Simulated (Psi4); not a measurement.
## Run report: AlNH$_{4}$O$_{2}$, single-point calculation

System: AlNH$_{4}$O$_{2}$.
Method: MP2/cc-pVTZ, RHF (Psi4 1.11).

The geometry comes from this level: PBE0-D4/def2-TZVP.

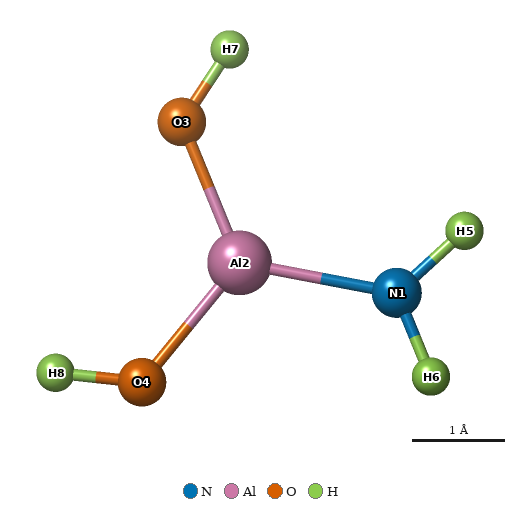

Fig. 1: The structure as given in the input (ball-and-stick view, seen at a tilt; atoms are numbered from 1 in the order of the input). Sticks mark near contacts. Bond lengths as drawn: Al–N 1.76 Å, Al–O 1.69 Å, H–N 1.01 Å and H–O 0.95 to 0.96 Å.

Input file (job.in)
```
memory 1600 mb

molecule geom {
  0 1
  N     -0.453400     1.370900     0.159000
  Al     0.021900    -0.314300    -0.015200
  O      1.569400    -0.806100    -0.500900
  O     -1.140100    -1.496100     0.324200
  H      0.132800     2.170000    -0.009000
  H     -1.372600     1.662000     0.447700
  H      2.287000    -0.213800    -0.712700
  H     -0.952800    -2.429800     0.251200
  symmetry c1
}

set basis cc-pVTZ
set puream true
set scf_type df
set num_frozen_docc 8
set d_convergence 1e-05
set e_convergence 1e-05

energy_value, wavefunction = energy('mp2', return_wfn=True)
print_variables()
```

Run on 1 thread of Intel Xeon (Granite Rapids), 12 GiB of memory available, shared host.

Launched with:
```bash
psi4 -i job.in -o job.out -n 1
```

The program's output
```
Psi4 1.11 release

   => Loading Basis Set <=

    Name: CC-PVTZ
    Role: ORBITAL
    Keyword: BASIS

         ---------------------------------------------------------
                                   SCF
                              RHF Reference
                        1 Threads,   1525 MiB Core
         ---------------------------------------------------------

  ==> Geometry <==

    Molecular point group: c1
    Full point group: C1

    Geometry (in Angstrom), charge = 0, multiplicity = 1:

       Center              X                  Y                   Z               Mass
    ------------   -----------------  -----------------  -----------------  -----------------
         N           -0.469030749600     1.694372976960     0.172413421096    14.003074004430
         AL           0.006269250400     0.009172976960    -0.001786578904    26.981538530000
         O            1.553769250400    -0.482627023040    -0.487486578904    15.994914619570
         O           -1.155730749600    -1.172627023040     0.337613421096    15.994914619570
         H            0.117169250400     2.493472976960     0.004413421096     1.007825032230
         H           -1.388230749600     1.985472976960     0.461113421096     1.007825032230
         H            2.271369250400     0.109672976960    -0.699286578904     1.007825032230
         H           -0.968430749600    -2.106327023040     0.264613421096     1.007825032230

  Running in c1 symmetry.

  Rotational constants: A =      0.21942  B =      0.20609  C =      0.10627 [cm^-1]
  Rotational constants: A =   6578.05369  B =   6178.38995  C =   3185.98051 [MHz]
  Nuclear repulsion =  161.698701551251048

  Charge       = 0
  Multiplicity = 1
  Electrons    = 40
  Nalpha       = 20
  Nbeta        = 20

  ==> Algorithm <==

  SCF Algorithm Type is DF.
  DIIS enabled.
  MOM disabled.
  Fractional occupation disabled.
  Guess Type is SAD.
  Energy threshold   = 1.00e-05
  Density threshold  = 1.00e-05
  Integral threshold = 1.00e-12

  ==> Primary Basis <==

  Basis Set: CC-PVTZ
    Blend: CC-PVTZ
    Number of shells: 66
    Number of basis functions: 180
    Number of Cartesian functions: 204
    Spherical Harmonics?: true
    Max angular momentum: 3

   => Loading Basis Set <=

    Name: (CC-PVTZ AUX)
    Role: JKFIT
    Keyword: DF_BASIS_SCF

  ==> Integral Setup <==

  DFHelper Memory: AOs need 0.118 GiB; user supplied 1.118 GiB.
  SCF_SUBTYPE=INCORE selected. In-core MEM_DF algorithm will be used.
  Using in-core AOs.

  ==> MemDFJK: Density-Fitted J/K Matrices <==

    J tasked:                   Yes
    K tasked:                   Yes
    wK tasked:                   No
    Memory [MiB]:              1144
    Algorithm:                 Core
    Schwarz Cutoff:           1E-12
    Mask sparsity (%):       5.3025
    Fitting Condition:        1E-10

   => Auxiliary Basis Set <=

  Basis Set: (CC-PVTZ AUX)
    Blend: CC-PVTZ-JKFIT
    Number of shells: 152
    Number of basis functions: 478
    Number of Cartesian functions: 573
    Spherical Harmonics?: true
    Max angular momentum: 4

  Minimum eigenvalue in the overlap matrix is 1.3206155630E-03.
  Reciprocal condition number of the overlap matrix is 2.1683995236E-04.
    Using symmetric orthogonalization.

  ==> Pre-Iterations <==

  SCF Guess: Superposition of Atomic Densities via on-the-fly atomic UHF (no occupation information).

   -------------------------
    Irrep   Nso     Nmo
   -------------------------
     A        180     180
   -------------------------
    Total     180     180
   -------------------------

  ==> Iterations <==

                           Total Energy        Delta E     RMS |[F,P]|

   @DF-RHF iter SAD:  -447.11042956133741   -4.47110e+02   0.00000e+00
   @DF-RHF iter   1:  -448.39685012534579   -1.28642e+00   4.76577e-03 ADIIS/DIIS
   @DF-RHF iter   2:  -448.57426123328321   -1.77411e-01   3.14487e-03 ADIIS/DIIS
   @DF-RHF iter   3:  -448.67953596422967   -1.05275e-01   2.17534e-04 ADIIS/DIIS
   @DF-RHF iter   4:  -448.68059867899314   -1.06271e-03   8.44149e-05 DIIS
   @DF-RHF iter   5:  -448.68072721741038   -1.28538e-04   2.53046e-05 DIIS
   @DF-RHF iter   6:  -448.68073907006800   -1.18527e-05   4.91133e-06 DIIS
   @DF-RHF iter   7:  -448.68073998781290   -9.17745e-07   1.11912e-06 DIIS
  Energy and wave function converged.

  ==> Post-Iterations <==

    Orbital Energies [Eh]
    ---------------------

    Doubly Occupied:

       1A    -58.450576     2A    -20.530110     3A    -20.523985
       4A    -15.518479     5A     -4.867245     6A     -3.183913
       7A     -3.182592     8A     -3.182015     9A     -1.302068
      10A     -1.290121    11A     -1.103711    12A     -0.687179
      13A     -0.663307    14A     -0.633652    15A     -0.569731
      16A     -0.511811    17A     -0.507835    18A     -0.504108
      19A     -0.482665    20A     -0.398670

    Virtual:

      21A      0.099185    22A      0.138439    23A      0.153780
      24A      0.165563    25A      0.199190    26A      0.214116
      27A      0.235141    28A      0.260352    29A      0.326417
      30A      0.344565    31A      0.352193    32A      0.372085
      33A      0.385382    34A      0.402208    35A      0.453661
      36A      0.544518    37A      0.580460    38A      0.619922
      39A      0.671856    40A      0.676584    41A      0.697799
      42A      0.721723    43A      0.728334    44A      0.797201
      45A      0.802895    46A      0.830062    47A      0.845581
      48A      0.852851    49A      0.857675    50A      0.890723
      51A      0.899820    52A      0.917389    53A      0.937292
      54A      0.960138    55A      0.967929    56A      0.995195
      57A      0.996679    58A      1.030195    59A      1.048565
      60A      1.070284    61A      1.110585    62A      1.126315
      63A      1.189803    64A      1.191860    65A      1.221414
      66A      1.295365    67A      1.336514    68A      1.375434
      69A      1.402438    70A      1.433799    71A      1.466241
      72A      1.556479    73A      1.585588    74A      1.617234
      75A      1.648704    76A      1.692138    77A      1.729130
      78A      1.807007    79A      1.811167    80A      1.983722
      81A      2.038168    82A      2.065703    83A      2.108922
      84A      2.143375    85A      2.183577    86A      2.243844
      87A      2.286697    88A      2.321952    89A      2.394690
      90A      2.421971    91A      2.530526    92A      2.541790
      93A      2.616339    94A      2.683549    95A      2.785373
      96A      2.931707    97A      3.032748    98A      3.149955
      99A      3.306854   100A      3.333883   101A      3.453684
     102A      3.462128   103A      3.493886   104A      3.561019
     105A      3.569150   106A      3.576299   107A      3.582509
     108A      3.596479   109A      3.613767   110A      3.800224
     111A      3.826337   112A      3.887299   113A      3.930759
     114A      3.942531   115A      4.054471   116A      4.060145
     117A      4.117625   118A      4.133266   119A      4.144803
     120A      4.190608   121A      4.201155   122A      4.220619
     123A      4.226426   124A      4.265897   125A      4.270117
     126A      4.317251   127A      4.402984   128A      4.443771
     129A      4.510927   130A      4.568133   131A      4.572874
     132A      4.582527   133A      4.591563   134A      4.729018
     135A      4.760711   136A      4.812446   137A      4.938752
     138A      4.941164   139A      5.007908   140A      5.090409
     141A      5.150320   142A      5.236991   143A      5.343808
     144A      5.409199   145A      5.445347   146A      5.628661
     147A      5.650631   148A      5.655011   149A      5.677890
     150A      5.850856   151A      5.890673   152A      5.917251
     153A      5.918348   154A      5.938487   155A      5.968290
     156A      6.106736   157A      6.118703   158A      6.134909
     159A      6.329453   160A      6.523846   161A      6.933152
     162A      6.999228   163A      7.051364   164A      7.054802
     165A      7.062669   166A      7.076936   167A      7.085156
     168A      7.113032   169A      7.148069   170A      7.172963
     171A      7.204432   172A      7.267562   173A      7.375307
     174A      7.577969   175A      7.626650   176A      7.782775
     177A      7.908936   178A     11.757617   179A     12.062099
     180A     12.734594

    Final Occupation by Irrep:
              A
    DOCC [    20 ]
    NA   [    20 ]
    NB   [    20 ]

  @DF-RHF Final Energy:  -448.68073998781290

   => Energetics <=

    Nuclear Repulsion Energy =            161.6987015512510482
    One-Electron Energy =                -944.5714669515846253
    Two-Electron Energy =                 334.1920254125207066
    Total Energy =                       -448.6807399878128990

Computation Completed

Properties will be evaluated at   0.000000,   0.000000,   0.000000 [a0]

Properties computed using the SCF density matrix

 Multipole Moments:

 ------------------------------------------------------------------------------------
     Multipole            Electronic (a.u.)      Nuclear  (a.u.)        Total (a.u.)
 ------------------------------------------------------------------------------------

 L = 1.  Multiply by 2.5417464519 to convert [e a0] to [Debye]
 Dipole X            :          0.3810033            0.0273444            0.4083477
 Dipole Y            :         -1.7676516            2.3056909            0.5380393
 Dipole Z            :         -0.1465075            0.0293604           -0.1171471
 Magnitude           :                                                    0.6855345

 ------------------------------------------------------------------------------------

	total time  =          1 seconds =       0.02 minutes

  //>>>>>>>>>>>>>>>>>>>>>>>>>>>>>>>>>>>//
  //               DFMP2               //
  //<<<<<<<<<<<<<<<<<<<<<<<<<<<<<<<<<<<//

   => Loading Basis Set <=

    Name: (CC-PVTZ AUX)
    Role: RIFIT
    Keyword: DF_BASIS_MP2

	 --------------------------------------------------------
	                          DF-MP2
	      2nd-Order Density-Fitted Moller-Plesset Theory
	              RMP2 Wavefunction,   1 Threads

	 --------------------------------------------------------

   => Auxiliary Basis Set <=

  Basis Set: (CC-PVTZ AUX)
    Blend: CC-PVTZ-RI
    Number of shells: 141
    Number of basis functions: 485
    Number of Cartesian functions: 599
    Spherical Harmonics?: true
    Max angular momentum: 4

	 --------------------------------------------------------
	                 NBF =   180, NAUX =   485
	 --------------------------------------------------------
	   CLASS    FOCC     OCC    AOCC    AVIR     VIR    FVIR
	   PAIRS       8      20      12     160     160       0
	 --------------------------------------------------------

	-----------------------------------------------------------
	 ==================> DF-MP2 Energies <====================
	-----------------------------------------------------------
	 Reference Energy          =    -448.6807399878128990 [Eh]
	 Singles Energy            =      -0.0000000000000000 [Eh]
	 Same-Spin Energy          =      -0.1945863856911446 [Eh]
	 Opposite-Spin Energy      =      -0.5849820741646422 [Eh]
	 Correlation Energy        =      -0.7795684598557868 [Eh]
	 Total Energy              =    -449.4603084476686945 [Eh]
	-----------------------------------------------------------
	 ================> DF-SCS-MP2 Energies <==================
	-----------------------------------------------------------
	 SCS Same-Spin Scale       =       0.3333333333333333 [-]
	 SCS Opposite-Spin Scale   =       1.2000000000000000 [-]
	 SCS Same-Spin Energy      =      -0.0648621285637149 [Eh]
	 SCS Opposite-Spin Energy  =      -0.7019784889975706 [Eh]
	 SCS Correlation Energy    =      -0.7668406175612855 [Eh]
	 SCS Total Energy          =    -449.4475806053741849 [Eh]
	-----------------------------------------------------------

	total time  =          1 seconds =       0.02 minutes

  Variable Map:
  ----------------------------------------------------------------------------
  "CURRENT CORRELATION ENERGY"           =>      -0.779568459856
  "CURRENT ENERGY"                       =>    -449.460308447669
  "CURRENT REFERENCE ENERGY"             =>    -448.680739987813
  "CUSTOM SCS-MP2 CORRELATION ENERGY"    =>      -0.766840617561
  "CUSTOM SCS-MP2 TOTAL ENERGY"          =>    -449.447580605374
  "DD SOLVATION ENERGY"                  =>       0.000000000000
  "HF KINETIC ENERGY"                    =>     448.492116142399
  "HF POTENTIAL ENERGY"                  =>    -897.172856130212
  "HF TOTAL ENERGY"                      =>    -448.680739987813
  "HF VIRIAL RATIO"                      =>       2.000420573381
  "MP2 CORRELATION ENERGY"               =>      -0.779568459856
  "MP2 DOUBLES ENERGY"                   =>      -0.779568459856
  "MP2 OPPOSITE-SPIN CORRELATION ENERGY" =>      -0.584982074165
  "MP2 SAME-SPIN CORRELATION ENERGY"     =>      -0.194586385691
  "MP2 SINGLES ENERGY"                   =>      -0.000000000000
  "MP2 TOTAL ENERGY"                     =>    -449.460308447669
  "NUCLEAR REPULSION ENERGY"             =>     161.698701551251
  "ONE-ELECTRON ENERGY"                  =>    -944.571466951585
  "PCM POLARIZATION ENERGY"              =>       0.000000000000
  "PE ENERGY"                            =>       0.000000000000
  "SCF ITERATION ENERGY"                 =>    -448.680739987813
  "SCF ITERATIONS"                       =>       7.000000000000
  "SCF TOTAL ENERGY"                     =>    -448.680739987813
  "SCS-MP2 CORRELATION ENERGY"           =>      -0.766840617561
  "SCS-MP2 TOTAL ENERGY"                 =>    -449.447580605374
  "TWO-ELECTRON ENERGY"                  =>     334.192025412521

  Array Variable Map:
  ----------------------------------------------------------------------------
  "CURRENT DIPOLE"                       =>       0.408347660607 ... -0.117147127562 1 by 3
  "SCF DIPOLE"                           =>       0.408347660607 ... -0.117147127562 1 by 3
  "SCF TOTAL ENERGIES"                   =>    -447.110429561337 ... -448.680739987813 1 by 8

    Psi4 run time: 0:00:01.94
```

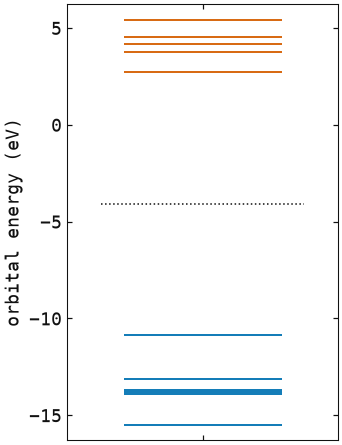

Fig. 2: Orbital energies near the frontier (SCF reference); the dotted line parts filled from empty levels, and levels within 0.02 eV of each other stand side by side. Highest filled −10.85 eV, lowest empty 2.70 eV, 13.55 eV apart.

Key numbers

```csv
quantity,value
outcome,converged
total energy,−449.460308 hartree
SCF energy,−448.680740 hartree
MP2 energy,−449.460308 hartree
correlation energy,−0.779568 hartree
basis functions,180
HOMO of the SCF reference,−10.85 eV
LUMO of the SCF reference,2.70 eV
wall time,2.6 s
peak memory,0.39 GiB
```
